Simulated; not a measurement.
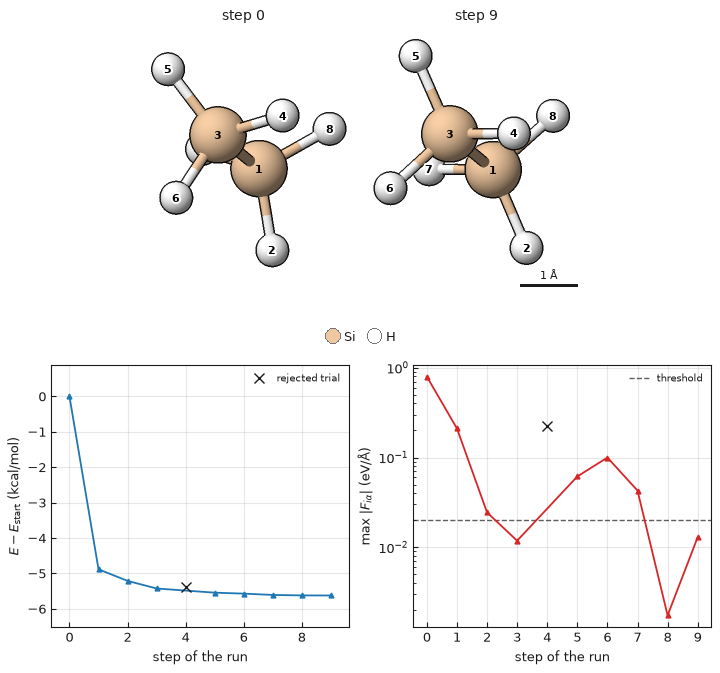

First and last geometry of a relaxation of Si2H6, with the history of the run. The picture is a ball-and-stick view, seen from a free direction.

The run prepares the start of a later molecular dynamics calculation, from a guessed geometry.

These are results of an electronic-structure code, RKS PBE-D4/6-31G*, not measurements.

The input:
```yaml
crystal:
  periodic: [false, false, false]
  atoms:
    - { symbol: Si, position_ang: [0.0, 0.0, 0.0] }
    - { symbol: H, position_ang: [0.0, 0.0, 1.46] }
    - { symbol: Si, position_ang: [2.0935, 0.0, -0.7393] }
    - { symbol: H, position_ang: [2.5508, -1.3762, -0.9079] }
    - { symbol: H, position_ang: [2.1573, 0.6939, -2.0222] }
    - { symbol: H, position_ang: [2.951, 0.6823, 0.2255] }
    - { symbol: H, position_ang: [-0.6877, 1.1914, -0.4862] }
    - { symbol: H, position_ang: [-0.6877, -1.1914, -0.4862] }
basis:
  gaussian: { orbitals: "6-31G*" }
hamiltonian:
  xc: pbe
  dispersion: d4
relax:
  f_tol: 0.02
  max_steps: 40
```

Run as
```bash
dft run input.yaml --threads 1 --pin off --max-ram 2048MiB --backend cpu --events-out ev --progress --plain --runs-dir out
```

**Did the run converge, and what did it change?**

It converged. The largest moves after the best rigid fit, 0.38 Å, are those of H2, H4, H5, H6, H7 and H8. By element the largest moves are H 0.38 Å, Si 0.06 Å. Among the contacts that change: Si1–Si3 2.220 → 2.347 Å, Si1–H2 1.460 → 1.502 Å. Among other motions, groups turn about Si1–Si3 by about 30°. Over 8 accepted moves (9 points after the start) the energy falls by 5.62 kcal/mol. Largest force component: 0.8 eV/Å at the start, 0.013 eV/Å at the end. The line search rejected the trial step at point 4 of the run, counted from 0. The forces were under the threshold at step 3 (counted from 0), but the run went on from there.

The PBE-D4/6-31G* relaxation behind this (8 atoms in its input) took 6.3 s (wall time) on one thread of AMD EPYC 9R45 (Zen 5), with a peak memory of 0.12 GiB. The host was shared, so the time is rough. The program was a development build.
